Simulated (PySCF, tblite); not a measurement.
# C3H7GaN2O: geometry, infrared bands and NMR shifts

Wanted: the infrared bands and NMR shifts of C3H7GaN2O (`[H]/N=[CH]\[Ga@H-]([N+]#C)[O]C`), by calculation.

Computed with tblite 0.8.0 and PySCF 2.14.0, with density-fitted response routines of our own, on a single molecule in the gas phase. Atoms count from 0, in the outputs and in this text.

### 1 Starting geometry

14 atoms, charge 0, multiplicity 1; geometry from: force field or distance geometry start.

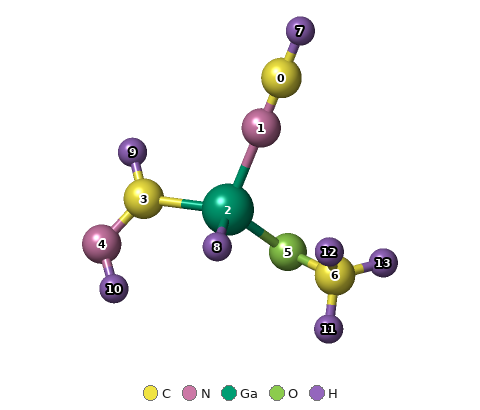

The starting geometry (carbon yellow, nitrogen pink, gallium teal, oxygen green, hydrogen purple), atoms numbered.

### 2 Optimising the geometry with GFN2-xTB

Job settings and geometry (Å):

```
{"job": {"kind": "relax", "xc": "GFN2-xTB", "basis": "xTB"}, "charge": 0, "multiplicity": 1}
C     -0.005600     2.853200     1.007600
N      0.137100     1.768100     0.695700
Ga     0.374400    -0.027900     0.213100
C      2.038100    -0.692800     0.998500
N      2.650900    -1.743000     0.591200
O     -1.106900    -0.968500     0.739500
C     -2.095200    -0.705500    -0.206100
H     -0.137400     3.879900     1.291900
H      0.512900    -0.025000    -1.400600
H      2.456500    -0.168800     1.846600
H      2.224200    -2.238400    -0.221900
H     -2.225000    -1.634700    -0.806700
H     -1.794300     0.156500    -0.822900
H     -3.030500    -0.453600     0.332000
```

Started as:

```console
$ OMP_NUM_THREADS=1 python probes_run.py task.json out
```

The driver reads the jobs from task.json and runs them one after another.

Log:

```text
step      E/eV     max force
  0    -570.92112    1.971
  1    -571.01247    2.727
  2    -571.11074    1.819
  3    -571.18962    1.657
  4    -571.25272    0.727
  5    -571.29536    0.500
  6    -571.32385    0.611
  7    -571.35985    0.551
  8    -571.38346    0.519
  9    -571.40449    0.459
 10    -571.41972    0.362
 11    -571.43486    0.347
 12    -571.45012    0.260
 13    -571.46252    0.358
 14    -571.47178    0.332
 15    -571.47995    0.214
 16    -571.48581    0.207
 17    -571.49045    0.258
 18    -571.49697    0.357
 19    -571.50545    0.387
 20    -571.51364    0.325
 21    -571.52036    0.254
 22    -571.52596    0.223
 23    -571.53149    0.228
 24    -571.53872    0.256
 25    -571.54630    0.216
 26    -571.55195    0.175
 27    -571.55691    0.239
 28    -571.56278    0.357
 29    -571.57074    0.309
 30    -571.58008    0.314
 31    -571.59530    0.322
 32    -571.60463    0.324
 33    -571.62726    0.503
 34    -571.64909    0.570
 35    -571.66575    0.756
 36    -571.68402    0.856
 37    -571.70350    0.384
 38    -571.72157    0.363
 39    -571.74549    0.649
 40    -571.76975    0.639
 41    -571.79050    0.444
 42    -571.79498    0.218
 43    -571.80057    0.386
 44    -571.80550    0.188
 45    -571.80895    0.128
 46    -571.81608    0.140
 47    -571.81849    0.097
 48    -571.82000    0.074
 49    -571.82069    0.072
 50    -571.82115    0.060
 51    -571.82152    0.058
 52    -571.82186    0.054
 53    -571.82229    0.054
 54    -571.82269    0.060
 55    -571.82317    0.062
 56    -571.82380    0.089
 57    -571.82484    0.131
 58    -571.82662    0.146
 59    -571.82937    0.158
 60    -571.83221    0.139
 61    -571.83428    0.125
 62    -571.83499    0.115
 63    -571.83588    0.091
 64    -571.83668    0.072
 65    -571.83791    0.074
 66    -571.83837    0.051
 67    -571.83875    0.054
 68    -571.83922    0.057
 69    -571.84002    0.078
 70    -571.84093    0.080
 71    -571.84196    0.099
 72    -571.84318    0.157
 73    -571.84494    0.174
 74    -571.84738    0.220
 75    -571.85029    0.209
 76    -571.85194    0.302
 77    -571.85437    0.178
 78    -571.85686    0.120
 79    -571.85925    0.191
 80    -571.86116    0.188
 81    -571.86352    0.259
 82    -571.86540    0.149
 83    -571.86663    0.255
 84    -571.86809    0.199
 85    -571.87004    0.084
 86    -571.87203    0.325
 87    -571.87349    0.127
 88    -571.87478    0.085
 89    -571.87438    0.460
 90    -571.87740    0.170
 91    -571.87846    0.076
 92    -571.87954    0.289
 93    -571.88061    0.111
 94    -571.88194    0.080
 95    -571.88300    0.069
 96    -571.88334    0.057
 97    -571.88369    0.068
 98    -571.88413    0.056
 99    -571.88443    0.037
100    -571.88460    0.062
101    -571.88476    0.045
102    -571.88500    0.045
103    -571.88554    0.098
104    -571.88613    0.106
105    -571.88693    0.130
106    -571.88768    0.109
107    -571.88847    0.102
108    -571.88933    0.127
109    -571.89027    0.100
110    -571.89095    0.187
111    -571.89177    0.088
112    -571.89233    0.092
113    -571.89281    0.046
114    -571.89340    0.071
115    -571.89399    0.099
116    -571.89462    0.097
117    -571.89525    0.054
118    -571.89571    0.085
119    -571.89548    0.191
120    -571.89601    0.067
121    -571.89612    0.088
122    -571.89626    0.040
123    -571.89631    0.040
124    -571.89638    0.032
125    -571.89645    0.046
126    -571.89652    0.030
127    -571.89661    0.034
128    -571.89671    0.036
129    -571.89679    0.030
130    -571.89688    0.039
131    -571.89699    0.043
132    -571.89713    0.064
133    -571.89728    0.044
134    -571.89739    0.019
135    -571.89743    0.013
136    -571.89745    0.013
137    -571.89747    0.014
138    -571.89749    0.012
139    -571.89752    0.017
140    -571.89758    0.025
141    -571.89765    0.032
142    -571.89773    0.037
143    -571.89780    0.031
144    -571.89784    0.017
145    -571.89788    0.017
146    -571.89790    0.018
147    -571.89792    0.014
148    -571.89793    0.009
```

The steps of the relaxation: (not every step is listed)

```csv
step,energy from step 0 (eV),largest force (eV/Å)
0,0.0000,1.9712
1,-0.0914,2.7271
2,-0.1896,1.8187
3,-0.2685,1.6569
4,-0.3316,0.7267
5,-0.3742,0.4997
6,-0.4027,0.6114
7,-0.4387,0.5512
8,-0.4623,0.5188
21,-0.5992,0.2537
34,-0.7280,0.5699
47,-0.8974,0.0971
60,-0.9111,0.1389
73,-0.9238,0.1744
86,-0.9509,0.3248
99,-0.9633,0.0372
112,-0.9712,0.0921
125,-0.9753,0.0461
138,-0.9764,0.0124
143,-0.9767,0.0314
144,-0.9767,0.0173
145,-0.9768,0.0171
146,-0.9768,0.0185
147,-0.9768,0.0139
148,-0.9768,0.0093
```

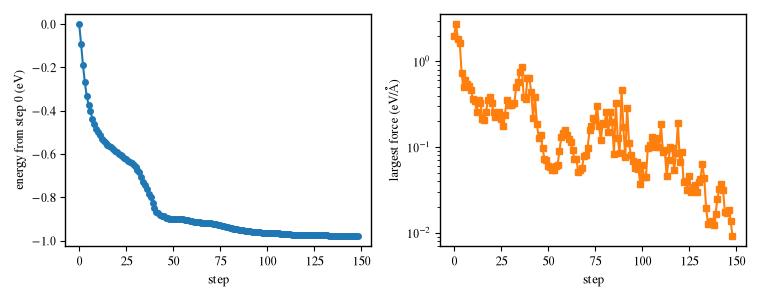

Energy and force, step by step.

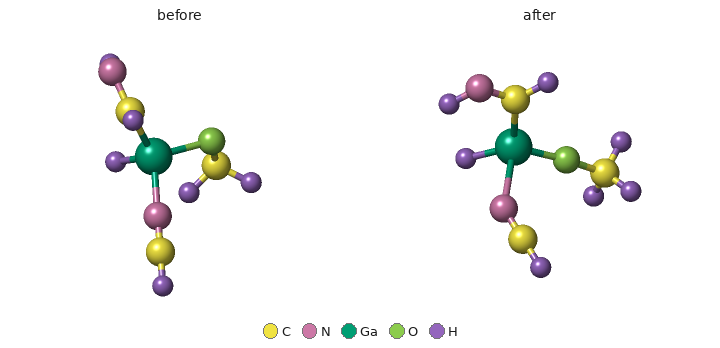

The geometry before (left) and after (right).

Distances of close pairs at the start and the end, largest changes first:

```csv
bond,before (Å),after (Å),change (Å)
N1–Ga2,1.875,2.215,+0.340
Ga2–O5,1.832,1.719,-0.113
Ga2–C3,1.956,2.052,+0.095
Ga2–H8,1.620,1.566,-0.053
C3–N4,1.282,1.255,-0.028
C6–H11,1.114,1.093,-0.021
N4–H10,1.043,1.026,-0.018
C6–H13,1.108,1.094,-0.014
```

The next job starts from the end point, and lists it.

### 3 Vibrational analysis with GFN2-xTB

Job settings and geometry (Å):

```
{"job": {"kind": "ir", "xc": "GFN2-xTB", "basis": "xTB"}, "charge": 0, "multiplicity": 1}
C      0.414615     2.613011     0.908991
N      0.864680     1.758132     0.298088
Ga     0.531656    -0.330269    -0.359442
C      1.782805    -1.143288     1.048734
N      3.031510    -1.043057     0.978456
O     -1.153214    -0.508804    -0.070954
C     -2.554766    -0.618694    -0.085687
H      0.001592     3.398469     1.488343
H      1.092306     0.046607    -1.772506
H      1.405453    -1.684996     1.921818
H      3.377126    -0.539342     0.154494
H     -2.848146    -1.670719    -0.037008
H     -2.971142    -0.179301    -0.995852
H     -2.975152    -0.098223     0.780385
```

Log:

```text
mode    cm-1     km/mol
  1     -22.5      0.15
  2      32.4      6.24
  3      43.2      2.88
  4      55.0      4.58
  5      59.8      3.28
  6     108.6      9.59
  7     128.5     18.12
  8     149.9      5.77
  9     171.1     22.21
 10     193.3     20.11
 11     197.9     12.00
 12     413.4     11.59
 13     459.0     96.78
 14     502.7     45.84
 15     516.7     68.51
 16     566.4     66.88
 17     702.2     74.27
 18     745.8     20.66
 19    1096.7     44.57
 20    1106.4    263.86
 21    1122.7     36.34
 22    1135.9      0.57
 23    1137.5      7.36
 24    1306.6    297.85
 25    1416.8      2.27
 26    1485.8      0.86
 27    1487.1      1.52
 28    1571.1    493.19
 29    1699.8    188.07
 30    2210.0     78.18
 31    2882.9     71.97
 32    2928.6     54.01
 33    2940.0     42.83
 34    2952.4     51.98
 35    3192.2     23.65
 36    3268.1     99.75
```

The strongest bands and the atoms that carry them (share of the mass-weighted mode):

```csv
cm⁻¹,km/mol,atoms
459,96.8,"Ga2 32 %, C3 18 %, C6 15 %, H8 13 %"
702,74.3,"H7 74 %, C0 22 %"
1106,263.9,"O5 53 %, C6 41 %"
1307,297.9,"H10 39 %, H9 36 %, C3 12 %, N4 11 %"
1571,493.2,H8 82 %
1700,188.1,"C3 46 %, N4 37 %, H8 15 %"
2210,78.2,"N1 47 %, C0 41 %, H7 12 %"
3268,99.8,"H7 84 %, C0 14 %"
```

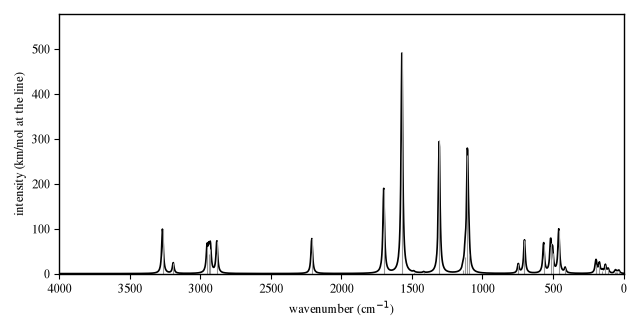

The infrared spectrum from these modes, unscaled. Lines are broadened to a width of 14 cm⁻¹ (Lorentzian).

### 4 Shielding tensors: PBE0/pcSseg-1

Same as in step 3 but for these lines:

```diff
@@ -1,2 +1,2 @@
-{"job": {"kind": "ir", "xc": "GFN2-xTB", "basis": "xTB"}, "charge": 0, "multiplicity": 1}
+{"job": {"kind": "nmr", "xc": "PBE0", "basis": "pcSseg-1"}, "charge": 0, "multiplicity": 1}
 C      0.414615     2.613011     0.908991
```

Level: GIAO PBE0/pcSseg-1 NMR shielding, non-relativistic, gas phase.

Log:

```text
coarse grid: 55680 points
cycle   1  E = -2226.9999251541  dE =  1.632e-01  |g| = 1.247e+00  |ddm| = 3.474e+00
cycle   2  E = -2226.4249809766  dE =  5.749e-01  |g| = 2.100e+00  |ddm| = 2.274e+00
cycle   3  E = -2227.1767227652  dE = -7.517e-01  |g| = 3.733e-01  |ddm| = 1.823e+00
cycle   4  E = -2227.1998079025  dE = -2.309e-02  |g| = 1.167e-01  |ddm| = 3.024e-01
cycle   5  E = -2227.2008312793  dE = -1.023e-03  |g| = 6.476e-02  |ddm| = 1.032e-01
cycle   6  E = -2227.2016931796  dE = -8.619e-04  |g| = 1.576e-02  |ddm| = 3.984e-02
cycle   7  E = -2227.2017383374  dE = -4.516e-05  |g| = 3.622e-03  |ddm| = 1.148e-02
cycle   8  E = -2227.2017405898  dE = -2.252e-06  |g| = 1.706e-03  |ddm| = 3.120e-03
final grid: 117712 points
cycle   9  E = -2227.2017172967  dE =  1.603e-06  |g| = 3.224e-03  |ddm| = 3.008e-03
cycle  10  E = -2227.2017104682  dE =  6.828e-06  |g| = 6.459e-03  |ddm| = 5.383e-03
cycle  11  E = -2227.2017195194  dE = -9.051e-06  |g| = 4.401e-04  |ddm| = 3.620e-03
cycle  12  E = -2227.2017195553  dE = -3.594e-08  |g| = 9.236e-05  |ddm| = 2.410e-04
cycle  13  E = -2227.2017195571  dE = -1.818e-09  |g| = 9.292e-06  |ddm| = 5.688e-05
cycle  14  E = -2227.2017195572  dE = -1.910e-11  |g| = 3.360e-06  |ddm| = 9.232e-06
converged SCF energy = -2227.2017195572

GIAO shielding tensors (ppm)
atom      isotropic    diamagn.    paramagn.     s11        s22        s33       span
  0 C       66.869     263.431    -196.562    -32.326    -26.509    259.440    291.766
  1 N       -9.824     335.810    -345.633   -193.264   -185.347    349.141    542.405
  2 Ga    1589.363    2641.241   -1051.877   1324.534   1639.952   1803.603    479.069
  3 C      -18.068     259.145    -277.213   -154.703    -21.354    121.855    276.558
  4 N     -176.917     322.652    -499.569   -645.537   -125.101    239.888    885.424
  5 O      323.001     405.608     -82.606    236.545    316.782    415.677    179.132
  6 C      127.684     240.006    -112.322     98.153    101.266    183.633     85.480
  7 H       28.402      30.190      -1.787     23.308     23.720     38.179     14.871
  8 H       27.338      29.112      -1.773     21.156     22.924     37.935     16.779
  9 H       22.005      30.573      -8.568     15.779     22.213     28.023     12.243
 10 H       18.484      34.305     -15.821      3.476     24.433     27.543     24.067
 11 H       27.213      28.000      -0.787     22.738     24.793     34.108     11.370
 12 H       27.312      28.660      -1.348     22.963     24.973     33.999     11.036
 13 H       27.394      29.383      -1.989     22.971     25.108     34.102     11.131
```

It took 68 s on 1 thread of Arm Neoverse N1, shared host; peak memory 0.76 GiB.

Shifts follow as δ = σ(reference) − σ, with reference shieldings (ppm) from runs at the same level and on the same kind of geometry: 1H TMS 31.72, 13C TMS 186.9, 15N NH3 267.7, 17O H2O 336.1. The references are single molecules in the gas phase, so shifts against H2O, NH3, PH3, H3PO4 or CFCl3 are not on the usual liquid scales and can be off by tens of ppm. Atoms listed in one row are averaged.

```csv
atoms,environment,σ (ppm),δ (ppm)
C3,"carbon bonded to Ga, N, H",-18.1,205.0
C0,"carbon bonded to N, H",66.9,120.1
C6,"carbon bonded to O, 3 H",127.7,59.2
H10,hydrogen on a nitrogen bonded to C,18.48,13.23
H9,"hydrogen on a carbon bonded to Ga, N",22.01,9.71
"H11, H12, H13",hydrogen on a carbon bonded to O,27.31,4.41
H8,"hydrogen on a Ga bonded to C, N, O",27.34,4.38
H7,hydrogen on a carbon bonded to N,28.40,3.31
N4,"nitrogen bonded to C, H",-176.9,444.6
N1,"nitrogen bonded to C, Ga",-9.8,277.6
Ga2,"Ga bonded to C, N, O, H",1589,–
O5,"oxygen bonded to C, Ga",323.0,13.1
```

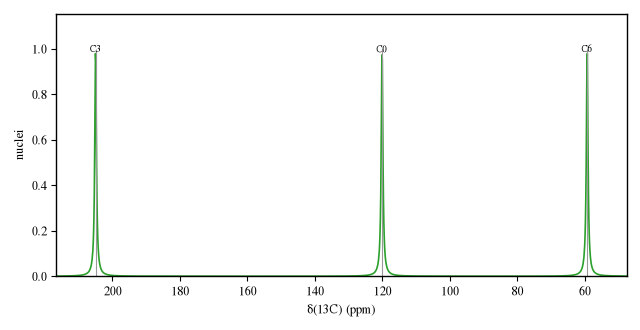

13C lines at the computed shifts, without couplings. Lines are broadened to a width of 0.58 ppm (Lorentzian).

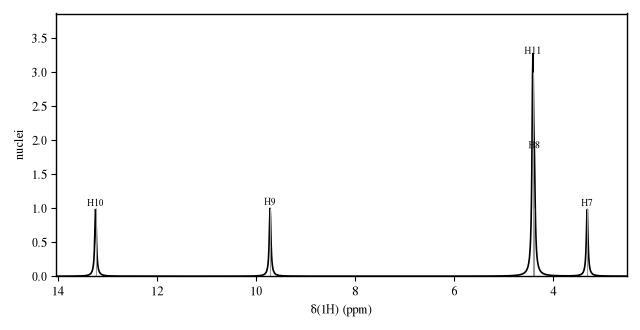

1H lines at the computed shifts, without couplings. Lines are broadened to a width of 0.04 ppm (Lorentzian).

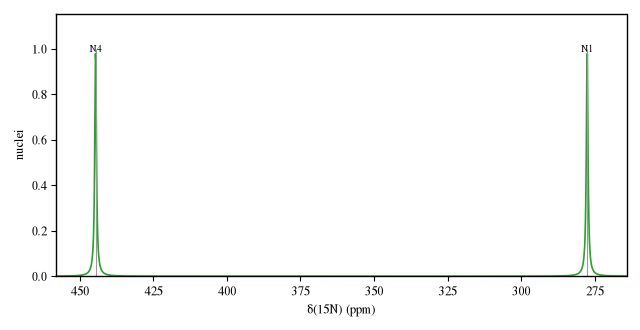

15N lines at the computed shifts, without couplings. Lines are broadened to a width of 0.67 ppm (Lorentzian).

Charges from the same density, by scheme (e):

```csv
atoms,Mulliken,IAO,Hirshfeld,ESP fit
C0,0.22,0.07,0.15,0.11
N1,-0.34,-0.11,-0.08,-0.20
Ga2,0.97,0.67,0.39,0.61
C3,-0.31,-0.23,-0.08,0.04
N4,-0.33,-0.40,-0.24,-0.62
O5,-0.81,-0.63,-0.32,-0.44
C6,0.05,-0.18,-0.04,-0.14
```

Hirshfeld charges:

C0 0.15; N1 -0.08; Ga2 0.39; C3 -0.08; N4 -0.24; O5 -0.32; C6 -0.04; H7 0.16; H8 -0.16; H9 0.03; H10 0.10; H11 0.04; H12 0.03; H13 0.03

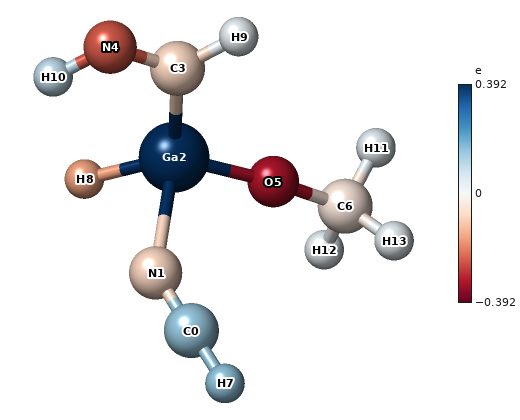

Hirshfeld charges, as colours on the atoms.

Mayer bond orders: C0–N1 2.83, N1–Ga2 0.15, Ga2–C3 0.72, C3–N4 1.96, Ga2–O5 0.77, O5–C6 0.91.

The fields below are evaluated on a grid from the run's orbitals.

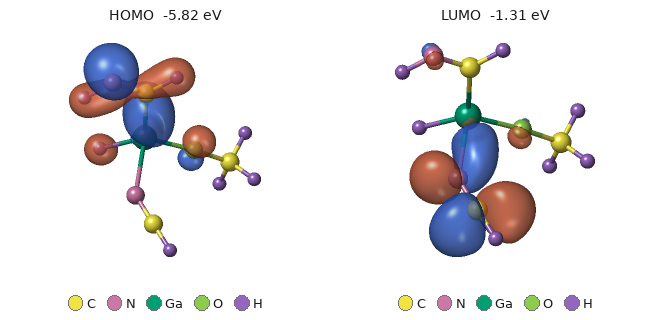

Frontier orbitals at PBE0/pcSseg-1; each surface holds 70 % of the orbital's density, blue and red mark the sign.

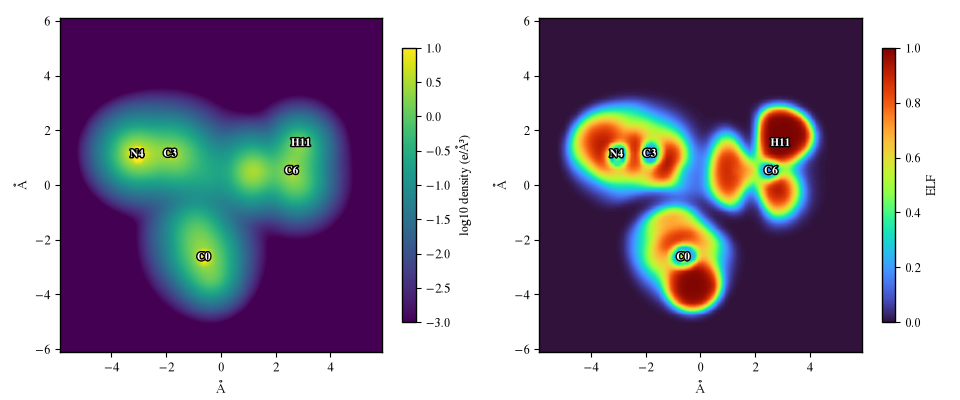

Density (left) and ELF (right) in a plane through or near 5 of the atoms.

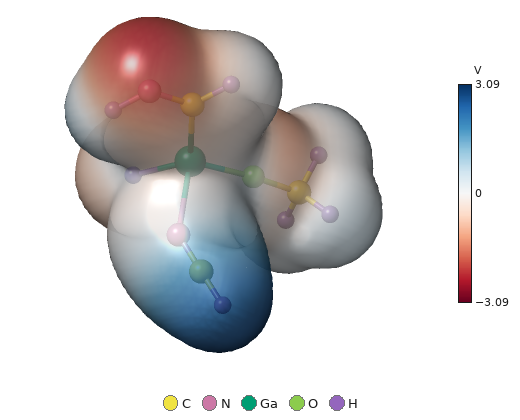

The potential that a unit positive charge feels on the 0.002 e/bohr³ surface, from -2.17 V near N4 to 3.09 V near H7.

### 5 Outcome

```
                                                              quantity                              value
                             strongest single infrared mode (GFN2-xTB)              1571 cm⁻¹, 493 km/mol
                                          zero-point energy (GFN2-xTB)                      57.2 kcal/mol
                                13C shifts against TMS (PBE0/pcSseg-1)             205.0, 120.1, 59.2 ppm
1H shifts against TMS (PBE0/pcSseg-1, means over atoms taken as alike)  13.23, 9.71, 4.41, 4.38, 3.31 ppm
                                15N shifts against NH3 (PBE0/pcSseg-1)                   444.6, 277.6 ppm
                                17O shifts against H2O (PBE0/pcSseg-1)                           13.1 ppm
                                      shieldings of Ga (PBE0/pcSseg-1)                     Ga2 1589.4 ppm
                                 surface potential, least and greatest                 -2.17 V and 3.09 V
```

Relaxing lowered the energy by 0.977 eV in 148 steps; the close pair that moved most is N1–Ga2, from 1.875 to 2.215 Å. The lowest mode is imaginary (22i cm⁻¹), so the xTB geometry is not a minimum. The strongest single mode, at 1571 cm⁻¹, moves mainly H8. Unscaled tight-binding wavenumbers are off by several per cent, some by more. Its intensities can rank the bands wrongly. At PBE0/pcSseg-1: Shielding is most anisotropic at N4 (span 885 ppm, paramagnetic term -500 ppm). By nearest atom (PBE0/pcSseg-1), the HOMO sits on N4 38 %; C3 18 % and the LUMO on C0 38 %; N1 33 %. Spin-orbit coupling is left out, which matters for shieldings and couplings at and beside the heavy atoms.
